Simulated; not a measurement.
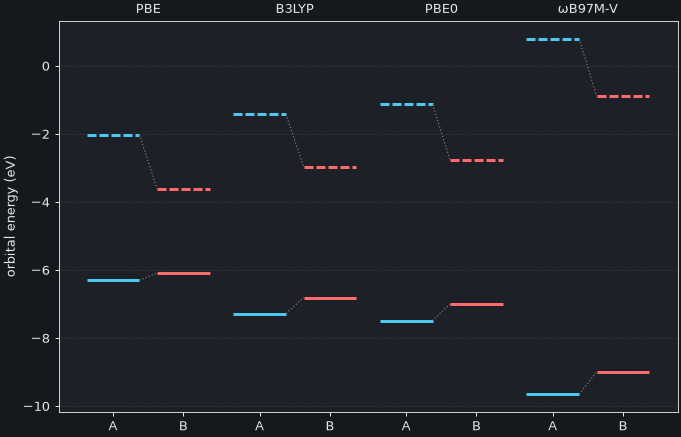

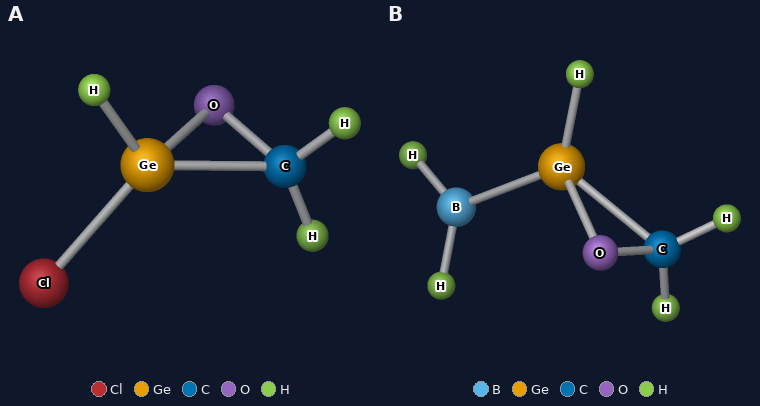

One change: A, CH₃ClGeO (SMILES [Cl][Ge@H]1[CH2][O]1), becomes B, CH₅BGeO (SMILES [BH2][Ge@@H]1[CH2][O]1). Cl on Ge is replaced by BH₂. HOMO (solid) and LUMO (dashed) computed in def2-TZVPP at PBE0-D4/def2-TZVP geometries, both minima by their frequencies, gas phase. Empty levels above zero depend strongly on the basis.

> What does the change do to HOMO and LUMO?

PBE: the HOMO rises by 0.21 eV, the LUMO falls by 1.59 eV, and the separation goes from 4.28 to 2.48 eV. B3LYP: the HOMO rises by 0.47 eV, the LUMO falls by 1.54 eV, and the separation goes from 5.86 to 3.85 eV. PBE0: the HOMO rises by 0.50 eV, the LUMO falls by 1.65 eV, and the separation goes from 6.36 to 4.22 eV. ωB97M-V: the HOMO rises by 0.65 eV, the LUMO falls by 1.70 eV, and the separation goes from 10.46 to 8.10 eV.

> Do the functionals agree on the effect?

They agree on the direction for both levels; the HOMO shift lies between 0.21 and 0.65 eV and the LUMO shift between −1.70 and −1.54 eV, while the separations themselves differ by up to 6.2 eV between functionals.
